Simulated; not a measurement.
# Sn3GeO8: the cell at several levels of theory, part 3 of 3

The system is Sn3GeO8 built on the tetragonal host prototype, a generated structure that needn't be the ground state.

Plane waves.

## (4) Relaxing with PBEsol

Start: the result of step 2.

File input.yaml:

```yaml
crystal:
  lattice:
    - [3.8743255021, 0.0, 0.0]
    - [0.0, 6.424329959, 0.0]
    - [0.0, 0.0, 5.8838863965]
  atoms:
    - { symbol: Sn, position: [0.5, 0.0, 0.5268644996] }
    - { symbol: Sn, position: [0.0, 0.7469585522, -0.0483421139] }
    - { symbol: O, position: [0.5, 0.7251572918, 0.3703763766] }
    - { symbol: O, position: [0.0, 0.0, 0.1514872681] }
    - { symbol: O, position: [0.0, 0.0, 0.6751841916] }
    - { symbol: O, position: [0.5, 0.7403299131, 0.8180022979] }
    - { symbol: Ge, position: [0.5, 0.5, 0.5564936838] }
    - { symbol: Sn, position: [0.0, 0.2530414478, -0.0483421139] }
    - { symbol: O, position: [0.5, 0.2748427082, 0.3703763766] }
    - { symbol: O, position: [0.0, 0.5, 0.1453706047] }
    - { symbol: O, position: [0.0, 0.5, 0.6645266312] }
    - { symbol: O, position: [0.5, 0.2596700869, 0.8180022979] }
kpoints:
  mp_grid: { grid: [6, 4, 4] }
hamiltonian:
  xc: pbesol
scf:
  occupations: { method: fermi_dirac, width: 0.02 }
relax:
  f_tol: 0.005
  cell: {}
output:
  write_density: true
  write_potential: true
  elf: true
  volumetric_format: npy
```

Standard output:

```text
Engine: dft, x86_64-unknown-linux-gnu
Pseudopotentials: kind: paw
Pseudopotential: Sn, paw, valence charge 14, recommended cutoff 420 eV (normal), Sn.paw
Pseudopotential: O, paw, valence charge 6, recommended cutoff 420 eV (normal), O.paw
Pseudopotential: Ge, paw, valence charge 14, recommended cutoff 420 eV (normal), Ge.paw
Functional definition: PBEsol
  exchange = pbesol_x
  correlation = pbesol_c
Crystal: 12 atoms, lattice volume = 146.450 Å³
Basis set: ecut = 420 eV, 2867 PW (Γ), exchange–correlation on 54×90×80 points (8 copies of the dense FFT grid, shifted against one another)
Bands: 64, of which v1, the nominal top of the filled ones, is band 52 counted from 1 (51 counted from 0)
Symmetry: 4 space group operations
Space group: Pmm2 (ITA 25), of the structure as read, at distance tolerance 5.3e-5 Å
k-points: 36 of 96 (time reversal used)
Non-local potential: Sn, projectors of the file, l = 0: 2, l = 1: 2, l = 2: 2, l = 3: 2
Non-local potential: O, projectors of the file, l = 0: 2, l = 1: 2, l = 2: 1
Non-local potential: Ge, projectors of the file, l = 0: 2, l = 1: 2, l = 2: 3, l = 3: 1
PAW form: soft (Blöchl's): semilocal exchange-correlation on the pseudo side does not see the compensation charge
PAW frozen core: Sn, regenerated for the run's functional, and the local potential with it (the file was generated under x = pbe(κ = 0.804, μ = 0.2195149727645171), c = pbe(β = 0.06672455060314922))
PAW frozen core: O, regenerated for the run's functional, and the local potential with it (the file was generated under x = pbe(κ = 0.804, μ = 0.2195149727645171), c = pbe(β = 0.06672455060314922))
PAW frozen core: Ge, regenerated for the run's functional, and the local potential with it (the file was generated under x = pbe(κ = 0.804, μ = 0.2195149727645171), c = pbe(β = 0.06672455060314922))
PAW one-centre angular grid: Sn, 590 points (default); XC on 64 Gauss nodes
PAW one-centre angular grid: O, 110 points (default); XC on 64 Gauss nodes
PAW one-centre angular grid: Ge, 590 points (default); XC on 64 Gauss nodes
Initial density: superposition of atomic densities (neutral atoms: chi_scale 0, normalization atom), corrected by the library's trained network
Initial wavefunctions: pseudopotential atomic-orbital guess
Functional: x = pbesol(κ = 0.804, μ = 0.12345679012345678), c = pbesol(β = 0.046)
SCF iter   1: F=—  HF=-26587.450103 eV  |F-HF|=—  |Δ(HF+E_count)|=         —  Δρ=1.63e-2  dr2=3.11e-1  ethr=1.77e-3  ⟨swp⟩=6.4  Hψ=9820  notcnv=0  defer=8
preconditioner: auto → Resta (q_TF=auto, 2.577 Å⁻¹)  ε∞=3.7  [insulator: Δε(μ)=0.718 eV  Ē_g=19.089 eV  σ=0.020 eV  W_gap=1.00  n_scr=42 (ndim 8)  ℏωp=31.3 eV  f_vac=0.043  D(μ)=0.00/eV (n_scr^D=0)  ε∞_Penn≈3.7]
SCF iter   2: F=—  HF=-26587.365443 eV  |F-HF|=—  |Δ(HF+E_count)|=   8.47e-2  Δρ=3.04e-3  dr2=7.61e-3  ethr=2.99e-4  ⟨swp⟩=2.0  Hψ=3533  notcnv=0  defer=267
SCF iter   3: F=—  HF=-26587.364198 eV  |F-HF|=—  |Δ(HF+E_count)|=   1.25e-3  Δρ=1.31e-3  dr2=1.82e-3  ethr=7.32e-6  ⟨swp⟩=2.0  Hψ=4074  notcnv=0  defer=267
SCF iter   4: F=—  HF=-26587.364429 eV  |F-HF|=—  |Δ(HF+E_count)|=   2.31e-4  Δρ=7.91e-4  dr2=7.73e-4  ethr=1.75e-6  ⟨swp⟩=3.0  Hψ=3779  notcnv=0  defer=267
SCF iter   5: F=—  HF=-26587.364571 eV  |F-HF|=—  |Δ(HF+E_count)|=   1.41e-4  Δρ=1.99e-4  dr2=5.76e-5  ethr=7.43e-7  ⟨swp⟩=2.0  Hψ=2780  notcnv=0  defer=267
SCF iter   6: F=—  HF=-26587.364317 eV  |F-HF|=—  |Δ(HF+E_count)|=   2.54e-4  Δρ=6.39e-5  dr2=5.98e-6  ethr=5.54e-8  ⟨swp⟩=2.0  Hψ=3909  notcnv=0  defer=267
SCF iter   7: F=—  HF=-26587.364319 eV  |F-HF|=—  |Δ(HF+E_count)|=   2.07e-6  Δρ=3.16e-5  dr2=1.39e-6  ethr=5.75e-9  ⟨swp⟩=2.0  Hψ=3908  notcnv=0  defer=267
SCF iter   8: F=—  HF=-26587.364319 eV  |F-HF|=—  |Δ(HF+E_count)|=   6.12e-7  Δρ=1.89e-5  dr2=4.86e-7  ethr=1.33e-9  ⟨swp⟩=2.0  Hψ=3073  notcnv=0  defer=267
SCF iter   9: F=-26587.364319 eV  HF=-26587.364319 eV  |F-HF|=2.34e-8  |Δ(HF+E_count)|=   1.48e-8  Δρ=5.12e-6  dr2=3.00e-8  ethr=9.62e-11  ⟨swp⟩=8.2  Hψ=15405  notcnv=0
SCF 1 converged in 9 iterations: F = -26587.364319 eV  dr2 = 3.00e-8
relax step   1: F+E_penalty+E_count = -26587.36431944 eV  Δ(F+E_penalty+E_count) = +0.000e0 eV  max|allowed force component| = 1.875e-1 eV/Å  Δτ_max = 0.0000 Å  P = -5.781 GPa  Ω = 146.450 Å³  (9 SCF iters, dr2 threshold 1.00e-7 eV, accepted)
[... from here on, the SCF cycles and remarks between the steps are left out ...]
relax step   2: F+E_penalty+E_count = -26587.51568091 eV  Δ(F+E_penalty+E_count) = -1.514e-1 eV  max|allowed force component| = 2.743e-1 eV/Å  Δτ_max = 0.1112 Å  P = +1.360 GPa  Ω = 136.172 Å³  energy of the carried Pulay correction = +5.604e-2 eV  (9 SCF iters, dr2 threshold 1.20e-6 eV, accepted)
relax step   3: F+E_penalty+E_count = -26587.53355830 eV  Δ(F+E_penalty+E_count) = -1.788e-2 eV  max|allowed force component| = 1.373e-1 eV/Å  Δτ_max = 0.0434 Å  P = +0.051 GPa  Ω = 138.378 Å³  energy of the carried Pulay correction = +4.367e-2 eV  (7 SCF iters, dr2 threshold 1.20e-6 eV, accepted)
relax step   4: F+E_penalty+E_count = -26587.54010158 eV  Δ(F+E_penalty+E_count) = -6.543e-3 eV  max|allowed force component| = 1.009e-1 eV/Å  Δτ_max = 0.0140 Å  P = +0.081 GPa  Ω = 137.931 Å³  energy of the carried Pulay correction = +4.616e-2 eV  (6 SCF iters, dr2 threshold 1.18e-6 eV, accepted)
relax step   5: F+E_penalty+E_count = -26587.55008558 eV  Δ(F+E_penalty+E_count) = -9.984e-3 eV  max|allowed force component| = 4.915e-2 eV/Å  Δτ_max = 0.0249 Å  P = +0.126 GPa  Ω = 137.072 Å³  energy of the carried Pulay correction = +5.097e-2 eV  (7 SCF iters, dr2 threshold 6.36e-7 eV, accepted)
relax step   6: F+E_penalty+E_count = -26587.55321924 eV  Δ(F+E_penalty+E_count) = -3.134e-3 eV  max|allowed force component| = 3.459e-2 eV/Å  Δτ_max = 0.0133 Å  P = +0.107 GPa  Ω = 136.938 Å³  energy of the carried Pulay correction = +5.172e-2 eV  (6 SCF iters, dr2 threshold 9.82e-7 eV, accepted)
relax step   7: F+E_penalty+E_count = -26587.55426931 eV  Δ(F+E_penalty+E_count) = -1.050e-3 eV  max|allowed force component| = 2.601e-2 eV/Å  Δτ_max = 0.0050 Å  P = -0.016 GPa  Ω = 136.800 Å³  energy of the carried Pulay correction = +5.249e-2 eV  (6 SCF iters, dr2 threshold 1.68e-7 eV, accepted)
relax step   8: F+E_penalty+E_count = -26587.55432337 eV  Δ(F+E_penalty+E_count) = -5.406e-5 eV  max|allowed force component| = 1.825e-3 eV/Å  Δτ_max = 0.0029 Å  P = -0.008 GPa  Ω = 136.801 Å³  energy of the carried Pulay correction = +5.249e-2 eV  (6 SCF iters, dr2 threshold 4.23e-8 eV, accepted)
relax step   9: F+E_penalty+E_count = -26587.51959362 eV  Δ(F+E_penalty+E_count) = +3.473e-2 eV  max|allowed force component| = 5.493e-3 eV/Å  Δτ_max = 0.0000 Å  P = -0.409 GPa  Ω = 136.801 Å³  stress off target by 5.49e-1 GPa  SCF on the basis re-selected at this cell (its energy is not comparable with the rows above)  (7 SCF iters)
relax step  10: F+E_penalty+E_count = -26587.52902944 eV  Δ(F+E_penalty+E_count) = -9.436e-3 eV  max|allowed force component| = 4.617e-2 eV/Å  Δτ_max = 0.0198 Å  P = +0.608 GPa  Ω = 135.313 Å³  energy of the carried Pulay correction = +8.681e-3 eV  (7 SCF iters, dr2 threshold 7.53e-7 eV, accepted)
relax step  11: F+E_penalty+E_count = -26587.52718664 eV  Δ(F+E_penalty+E_count) = +1.843e-3 eV  max|allowed force component| = 2.232e-2 eV/Å  Δτ_max = 0.0044 Å  P = +0.026 GPa  Ω = 135.839 Å³  energy of the carried Pulay correction = +5.742e-3 eV  (5 SCF iters, dr2 threshold 1.07e-6 eV, accepted)
relax step  12: F+E_penalty+E_count = -26587.52683168 eV  Δ(F+E_penalty+E_count) = +3.550e-4 eV  max|allowed force component| = 2.286e-2 eV/Å  Δτ_max = 0.0014 Å  P = -0.036 GPa  Ω = 135.903 Å³  energy of the carried Pulay correction = +5.379e-3 eV  (6 SCF iters, dr2 threshold 3.11e-8 eV, accepted)
relax step  13: F+E_penalty+E_count = -26587.52709480 eV  Δ(F+E_penalty+E_count) = -2.631e-4 eV  max|allowed force component| = 8.913e-3 eV/Å  Δτ_max = 0.0018 Å  P = +0.013 GPa  Ω = 135.860 Å³  energy of the carried Pulay correction = +5.625e-3 eV  (6 SCF iters, dr2 threshold 3.27e-8 eV, accepted)
relax step  14: F+E_penalty+E_count = -26587.52708140 eV  Δ(F+E_penalty+E_count) = +1.339e-5 eV  max|allowed force component| = 1.467e-3 eV/Å  Δτ_max = 0.0005 Å  P = -0.003 GPa  Ω = 135.864 Å³  energy of the carried Pulay correction = +5.605e-3 eV  (6 SCF iters, dr2 threshold 4.97e-9 eV, accepted)
relax step  15: F+E_penalty+E_count = -26587.52167550 eV  Δ(F+E_penalty+E_count) = +5.406e-3 eV  max|allowed force component| = 2.085e-3 eV/Å  Δτ_max = 0.0000 Å  P = -0.042 GPa  Ω = 135.864 Å³  stress off target by 7.26e-2 GPa  SCF on the basis re-selected at this cell (its energy is not comparable with the rows above)  (6 SCF iters)
relax step  16: F+E_penalty+E_count = -26587.52257223 eV  Δ(F+E_penalty+E_count) = -8.967e-4 eV  max|allowed force component| = 3.604e-3 eV/Å  Δτ_max = 0.0026 Å  P = -0.000 GPa  Ω = 135.732 Å³  energy of the carried Pulay correction = +8.337e-4 eV  (7 SCF iters, dr2 threshold 1.32e-8 eV, accepted)
relax step  17: F+E_penalty+E_count = -26587.52177738 eV  Δ(F+E_penalty+E_count) = +7.948e-4 eV  max|allowed force component| = 3.737e-3 eV/Å  Δτ_max = 0.0000 Å  P = -0.004 GPa  Ω = 135.732 Å³  stress off target by 1.65e-2 GPa  SCF on the basis re-selected at this cell (its energy is not comparable with the rows above)  (5 SCF iters)
basis re-selected at this cell: Δ(F+E_penalty+E_count) = +7.948e-4 eV, ΔP = -0.004 GPa vs the last step (what re-selecting the basis moved, of the pressure what is left beyond the Pulay correction that the steps carried, after the strain that the cell walked since its last selection, with what the two solves' SCF thresholds leave and, on support functions, any second-order correction that the steps lacked; it is no measure of the basis error at this ecutwfc). This SCF's stress stands 1.65e-2 GPa from its target on what of the cell is left free (relax.cell.stress_tol is 5.00e-2 GPa) and its largest allowed force component is 3.74e-3 eV/Å (relax.f_tol is 5.00e-3 eV/Å): within both
SCF converged after 5 iterations
Free energy (F): -26587.521777 eV
Harris-Foulkes:  -26587.521777 eV  (|F-HF|=7.28e-12)
Internal energy: -26587.521777 eV  (E = F + TS)
E sigma→0 (E₀):  -26587.521777 eV
Fermi energy:    10.171029 eV
--- Per-component energies (eV) ---
  E_band       = -269.794633
  E_kinetic    = 2079.547634
  E_local      = -6921.276867  (includes V_loc(G=0)·N_el)
  E_nonlocal   = 729.943711
  E_hartree    = 3328.656209
  E_xc         = -1786.361594
  E_vxc        = -1094.598527  (∫ρ·V_xc dr)
  E_paw        = -15430.165411  (= ΣΔE_a)
  E_vpaw       = -1720.742680  (= ΣTr[D̂ρ^β])
  E_aug_tail   = 0.019760  (compensation charges beyond the density's cutoff)
  E_ewald      = -8589.939979
  E_core_change = 2.054759  (= ΣΔE_core)
  E_smearing   = -0.000000  (= −TS)
  E_closure    = 0.000000  (closes the sum)
  Σ components = -26587.521777   (vs F -26587.521777, Δ=0.00e0)
--- Forces (eV/Å), atoms counted from 1 ---
  atom   1  Sn     0.00000000    -0.00000000     0.00119976
  atom   2  Sn    -0.00000000    -0.00047812     0.00207665
  atom   3  O     -0.00000000    -0.00098037    -0.00020383
  atom   4  O     -0.00000000     0.00000000     0.00169995
  atom   5  O      0.00000000    -0.00000000    -0.00114150
  atom   6  O     -0.00000000     0.00003231    -0.00073696
  atom   7  Ge     0.00000000    -0.00000000     0.00029981
  atom   8  Sn    -0.00000000     0.00047812     0.00207665
  atom   9  O      0.00000000     0.00098037    -0.00020383
  atom  10  O      0.00000000    -0.00000000    -0.00059226
  atom  11  O      0.00000000    -0.00000000    -0.00373694
  atom  12  O     -0.00000000    -0.00003231    -0.00073696
  max |Σ_I F_I| component: 5.38e-7 eV/Å
--- Stress (GPa, compression-positive) ---
       -0.004786       0.000000       0.000000
        0.000000       0.010218       0.000000
        0.000000       0.000000      -0.016491
  P = ⅓ Tr σ = -0.0037 GPa (-0.037 kbar)
--- Band table (eV; the first three rows and the last of 36) ---
  k-point 0: bands = ["-14.3861", "-14.3712", "-14.2534", "-14.2220", "-14.1589", "-11.3885", "-11.1503", "-11.0923", "-11.0381", "-10.8445", "-10.7641", "-10.7515", "-10.5495", "-10.4897", "-10.4707", "-10.4411", "-10.4275", "-10.3385", "-10.2726", "-10.2533", "-9.7940", "-7.9527", "-7.8061", "-7.2721", "-7.1507", "-6.4641", "-6.0537", "-5.6474", "2.2194", "2.8610", "2.9538", "3.6961", "4.7890", "5.0544", "5.3460", "5.4686", "5.6503", "6.1600", "6.9404", "7.0525", "7.0716", "7.3699", "7.4684", "7.9242", "7.9801", "8.4425", "8.4952", "8.6142", "8.7408", "8.8727", "9.3085", "9.7073", "10.5254", "13.3542", "13.5719", "14.1002", "16.2759", "16.9446", "17.8139", "18.0873", "18.3922", "19.1157", "19.4654", "19.6988"]
[... 3 lines left out ...]
--- Relaxed structure (14 steps of the walk, 14 accepted, 3 SCFs on fresh bases) ---
  F+E_penalty+E_count = -26587.52177738 eV   max|allowed force component| = 3.737e-3 eV/Å   (the final SCF, on the basis selected at the relaxed cell)
  cell:  # Å, volume = 135.7317 Å³
    - [3.7553529215711006, 0.0, 0.0]
    - [0.0, 6.479879279420957, 0.0]
    - [0.0, 0.0, 5.5778104076577195]
  atoms:
    - { symbol: Sn, position: [0.4999999999999999, 7.119774271191387e-21, 0.511735582555326] }
    - { symbol: Sn, position: [-6.21375883151572e-36, 0.7469435535964188, -0.03464718419257002] }
    - { symbol: O, position: [0.4999999999999999, 0.7263505063013044, 0.3522780418815748] }
    - { symbol: O, position: [4.660319123636789e-36, 7.119774271191387e-21, 0.173816069587043] }
    - { symbol: O, position: [4.660319123636789e-36, 7.119774271191387e-21, 0.6808513479668488] }
    - { symbol: O, position: [0.4999999999999999, 0.7392683700976549, 0.8173439001231572] }
    - { symbol: Ge, position: [0.4999999999999999, 0.5, 0.54331671527108] }
    - { symbol: Sn, position: [-6.21375883151572e-36, 0.25305644640358144, -0.03464718419257002] }
    - { symbol: O, position: [0.4999999999999999, 0.27364949369869557, 0.3522780418815748] }
    - { symbol: O, position: [4.660319123636789e-36, 0.5, 0.160583238883431] }
    - { symbol: O, position: [4.660319123636789e-36, 0.5, 0.6597475303119468] }
    - { symbol: O, position: [0.4999999999999999, 0.260731629902345, 0.8173439001231572] }
```

It took 48 s on 1 × NVIDIA H100 80GB HBM3 with 2 threads of AMD EPYC 7R13 (Zen 3), shared host; peak host memory 1.2 GiB.

The path of the relaxation:

```
step  energy change (meV/atom)  largest force (eV/Å)  pressure (GPa)  volume (Å³/atom)
   1                       0.0                0.1875           -5.78            12.204
   2                     -12.6                0.2743            1.36            11.348
   3                     -14.1                0.1373            0.05            11.531
   4                     -14.6                0.1009            0.08            11.494
   5                     -15.5                0.0491            0.13            11.423
   6                     -15.7                0.0346            0.11            11.411
   7                     -15.8                0.0260           -0.02            11.400
   8                     -15.8                0.0018           -0.01            11.400
   9                     -12.9                0.0055           -0.41            11.400
  10                     -13.7                0.0462            0.61            11.276
  11                     -13.6                0.0223            0.03            11.320
  12                     -13.5                0.0229           -0.04            11.325
  13                     -13.6                0.0089            0.01            11.322
  14                     -13.6                0.0015            0.00            11.322
  15                     -13.1                0.0021           -0.04            11.322
  16                     -13.2                0.0036            0.00            11.311
  17                     -13.1                0.0037            0.00            11.311
```

Steps 9, 15, 17 solve the same cell on a plane-wave basis chosen anew, so the energy can jump there without a move.

The table lists every geometry solved, with passes on a fresh basis, whose energies don't compare exactly with the rows above.

|  | before | after | change |
| --- | --- | --- | --- |
| a (Å) | 3.874 | 3.755 | -3.07 % |
| b (Å) | 6.424 | 6.480 | +0.86 % |
| c (Å) | 5.884 | 5.578 | -5.20 % |
| volume (Å³/atom) | 12.204 | 11.311 | -7.32 % |
| shortest distance (Å) | 1.814 | 1.813 | -0.07 % |
| space group | Pmm2 | Pmm2 | same |

## (5) The cells side by side

The summary covers parts 1 to 3.

| level | a (Å) | b (Å) | c (Å) | volume (Å³/atom) | space group | SCF geometries |
| --- | --- | --- | --- | --- | --- | --- |
| PBE | 3.874 | 6.424 | 5.884 | 12.204 | Pmm2 | 38 |
| r2SCAN | 3.736 | 6.474 | 5.616 | 11.319 | Pmm2 | 13 |
| PBEsol | 3.755 | 6.480 | 5.578 | 11.311 | Pmm2 | 17 |

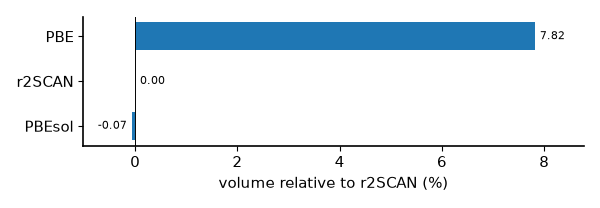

Relaxed volume of each level against r2SCAN.

In words: The first relaxation changed the volume by +59.3 % from the start. PBEsol gives the smallest cell and PBE the largest; they differ by 7.9 % in volume, a mean of 2.6 % in length. The meshes differ: PBE 8×4×6, r2SCAN 6×4×4, PBEsol 6×4×4.
